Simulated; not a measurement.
# ZnO: single-point calculation

The run: single-point calculation of ZnO (slab, 2 atoms in the cell). Method and program: DFT, PBE, plane waves, PAW, no spin polarisation.

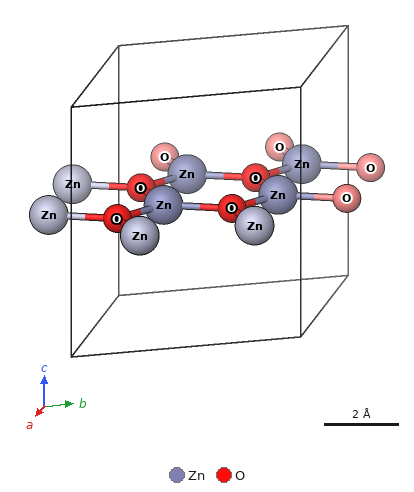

The input geometry (ball-and-stick view of the 2 × 2 repeat of the cell, with the vacuum cut short, seen slightly off an axis; neighbours outside the cell are drawn fainter).

### Input file
```yaml
crystal:
  lattice:
    - [3.2773479769, 0.0, 0.0]
    - [-1.6386739885, 2.8382666051, 0.0]
    - [0.0, 0.0, 23.8]
  atoms:
    - { symbol: Zn, position: [0.3333333333, 0.6666666667, 0.3781512605] }
    - { symbol: O, position: [0.6666666667, 0.3333333333, 0.3781512605] }
  periodic: [true, true, false]
  symmetry: { detect: false }
basis:
  ecutwfc: 420
kpoints:
  mp_grid: { grid: [12, 12, 1] }
hamiltonian:
  xc: pbe
scf:
  occupations: { method: gaussian, width: 0.02 }
  convergence: { dr2_threshold: 1.0e-06 }
output:
  forces: true
  eigenvalues: true
  stress: true
```

Machine: 4 threads of Intel Xeon (Granite Rapids), 16 GiB of memory available, shared host.

Command:
```bash
dft run input.yaml --threads 4 --pin off --max-ram 9216MiB --backend cpu --events-out ev --progress --plain --runs-dir out
```

### Log
```
Warning: scf.convergence.dr2_threshold = 1e-6 eV is looser than this run's default, which is 1e-7 eV or tighter. The error in the forces grows as the threshold's square root, so leave the key out unless less accurate forces are enough
Warning: output.stress: scf.convergence.dr2_threshold = 1e-6 eV is looser than the 2e-10 eV advised for a printed stress (1e-10 eV for each atom of the cell: 2). What an SCF threshold leaves in a stress goes as its square root, and in the free energy as the threshold itself, and one threshold admits the most on a small cell: of the crystals measured, under no hybrid functional and no lock of the moments, on runs that ended without the residual-converged pass, on stresses that held no estimate of that error, the worst erred by over 100 MPa in a component at 1e-7 eV an atom and by under 5 at 1e-10. Set scf.convergence.dr2_threshold to 2e-10 eV or tighter. The threshold is an SCF's pass mark: one that does not reach it within its budget of iterations ends unconverged, or closes short of it on a stop that the run arms, and scf.convergence.dr2_threshold's page says what that costs each kind of run
Engine: dft, x86_64-unknown-linux-gnu
Pseudopotentials: kind: paw
Pseudopotential: Zn, paw, valence charge 12, recommended cutoff 420 eV (normal), Zn.paw
Pseudopotential: O, paw, valence charge 6, recommended cutoff 420 eV (normal), O.paw
Functional definition: PBE
  parameter kappa = 0.804
  parameter beta = 0.06672455060314922
  exchange = pbe_x(kappa = kappa, mu = beta*pi^2/3)
  correlation = pbe_c(beta = beta)
Crystal: 2 atoms, lattice volume = 221.387 Å³
Basis set: ecut = 420 eV, 4423 PW (Γ), exchange–correlation on 48×48×320 points (8 copies of the dense FFT grid, shifted against one another)
Bands: 13, of which v1, the nominal top of the filled ones, is band 9 counted from 1 (8 counted from 0)
Symmetry: 1 space group operations
k-points: 74 of 144 (time reversal used)
Non-local potential: Zn, projectors of the file, l = 0: 2, l = 1: 2, l = 2: 3, l = 3: 1
Non-local potential: O, projectors of the file, l = 0: 2, l = 1: 2, l = 2: 1
PAW form: soft (Blöchl's): semilocal exchange-correlation on the pseudo side does not see the compensation charge
PAW one-centre angular grid: Zn, 590 points (default); XC on 64 Gauss nodes
PAW one-centre angular grid: O, 110 points (default); XC on 64 Gauss nodes
Initial density: superposition of atomic densities (neutral atoms: chi_scale 0, normalization atom), corrected by the library's trained network
Initial wavefunctions: pseudopotential atomic-orbital guess
Functional: x = pbe(κ = 0.804, μ = 0.2195149727645171), c = pbe(β = 0.06672455060314922)
SCF iter   1: F=—  HF=-3886.402373 eV  |F-HF|=—  |Δ(HF+E_count)|=         —  Δρ=1.70e-3  dr2=2.99e-3  ethr=1.77e-3  ⟨swp⟩=8.1  Hψ=7212  notcnv=0
preconditioner: auto → none  [insulator: Δε(μ)=1.665 eV  Ē_g=11.792 eV  σ=0.020 eV  W_gap=1.00  n_scr=12 (ndim 8)  ℏωp=10.6 eV  f_vac=0.834  D(μ)=0.00/eV (n_scr^D=0)  ε∞_Penn≈1.8]
SCF iter   2: F=—  HF=-3886.403291 eV  |F-HF|=—  |Δ(HF+E_count)|=   9.17e-4  Δρ=4.92e-4  dr2=3.48e-4  ethr=1.66e-5  ⟨swp⟩=3.9  Hψ=3205  notcnv=0
SCF iter   3: F=—  HF=-3886.403551 eV  |F-HF|=—  |Δ(HF+E_count)|=   2.61e-4  Δρ=3.82e-4  dr2=1.86e-4  ethr=1.93e-6  ⟨swp⟩=2.2  Hψ=1919  notcnv=0
SCF iter   4: F=—  HF=-3886.403779 eV  |F-HF|=—  |Δ(HF+E_count)|=   2.28e-4  Δρ=2.14e-4  dr2=5.40e-5  ethr=1.03e-6  ⟨swp⟩=2.9  Hψ=1906  notcnv=0
SCF iter   5: F=—  HF=-3886.403854 eV  |F-HF|=—  |Δ(HF+E_count)|=   7.45e-5  Δρ=5.30e-5  dr2=4.14e-6  ethr=3.00e-7  ⟨swp⟩=3.5  Hψ=1980  notcnv=0
iter 6 met the thresholds in force, and the SCF goes on: an eigenvalue changes by 38.88 meV, over its tolerance of 10.00 meV (output.eigenvalues, Limitations)
SCF iter   6: F=-3886.403871 eV  HF=-3886.403870 eV  |F-HF|=1.03e-6  |Δ(HF+E_count)|=   1.57e-5  Δρ=7.77e-6  dr2=8.82e-8  ethr=5.56e-9  ⟨swp⟩=11.8  Hψ=6303  notcnv=0
SCF iter   7: F=-3886.403871 eV  HF=-3886.403871 eV  |F-HF|=2.26e-9  |Δ(HF+E_count)|=   1.08e-6  Δρ=1.99e-6  dr2=6.59e-9  ethr=4.90e-10  ⟨swp⟩=4.7  Hψ=4813  notcnv=0
SCF 1 converged in 7 iterations: F = -3886.403871 eV  dr2 = 6.59e-9
  greatest PAW one-centre occupation: 0.988 electrons in one spin orbital (limit 2), on the Zn atom at site 0 (counted from 0), in its partial waves of l = 2
SCF converged after 7 iterations
an eigenvalue changed by more than its tolerance at an iteration that met the thresholds in force, so the SCF went on 1 time: the last check found none over its tolerance
Free energy (F): -3886.403871 eV
Harris-Foulkes:  -3886.403871 eV  (|F-HF|=2.26e-9)
Internal energy: -3886.403871 eV  (E = F + TS)
E sigma→0 (E₀):  -3886.403871 eV
Fermi energy:    -4.359510 eV
--- Per-component energies (eV) ---
  E_band       = -191.401957
  E_kinetic    = 304.167829
  E_local      = -19179.201471  (includes V_loc(G=0)·N_el)
  E_nonlocal   = 665.901644
  E_hartree    = 9299.139452
  E_xc         = -209.289262
  E_vxc        = -143.849561  (∫ρ·V_xc dr)
  E_paw        = -1988.486868  (= ΣΔE_a)
  E_vpaw       = -436.704134  (= ΣTr[D̂ρ^β])
  E_aug_tail   = 0.002109  (compensation charges beyond the density's cutoff)
  E_ewald      = 7221.362697
  E_smearing   = -0.000000  (= −TS)
  E_closure    = 0.000000  (closes the sum)
  Σ components = -3886.403871   (vs F -3886.403871, Δ=0.00e0)
--- Forces (eV/Å), atoms counted from 1 ---
  atom   1  Zn     0.00000001     0.00000007     0.00000276
  atom   2  O      0.00000021    -0.00000062    -0.00000585
  max |Σ_I F_I| component: 3.09e-6 eV/Å
--- 2D stress c σ (N/m, compression-positive) ---
        0.004679       0.000000       0.000000
        0.000000       0.004677       0.000000
        0.000000       0.000000       0.000000
  P = ½ c Tr σ = 0.0047 N/m
--- Band table (eV; the first three rows and the last of 74) ---
  k-point 0: bands = ["-22.6824", "-11.3443", "-11.3443", "-9.9928", "-9.9556", "-9.9556", "-7.7334", "-5.1877", "-5.1877", "-3.5314", "-0.7414 (-0.7422°)", "-0.0094", "0.4814"]
  k-point 1: bands = ["-22.6510", "-11.3586", "-11.2977", "-10.0084", "-9.9832", "-9.9583", "-7.6161", "-5.5877", "-5.3070", "-3.1360", "-0.6545 (-0.6551°)", "0.1322", "0.5980"]
  k-point 2: bands = ["-22.5642", "-11.3834", "-11.1630", "-10.1327", "-9.9657", "-9.9574", "-7.3102", "-6.3627", "-5.6323", "-2.3653", "-0.4060 (-0.4064°)", "0.5493", "0.9484"]
  k-point 73: bands = ["-22.1925", "-11.1271", "-10.4811", "-10.4278", "-9.9962", "-9.7837", "-8.9432", "-7.0545", "-6.1109", "0.8721", "1.0347", "2.5441", "3.8805"]
  ° read free of the cell's end (the report's vacuum.weakly_bound_levels)
```

### Summary

```csv
quantity,value
outcome,converged
electrons treated,18
free energy,−3886.4039 eV
Fermi energy,−4.360 eV
gap on the k-point mesh,1.66 eV
largest force (length of the vector),under 0.001 eV/Å
wall time,4 s (CPU time 14 s)
peak memory,0.64 GiB
```

Settings chosen away from the usual ones: crystal.symmetry set to {"detect": false}; scf.convergence.dr2_threshold set to 1e-06. Warnings of the run: the SCF threshold is loose for the printed forces; the SCF threshold is looser than advised for the printed stress.
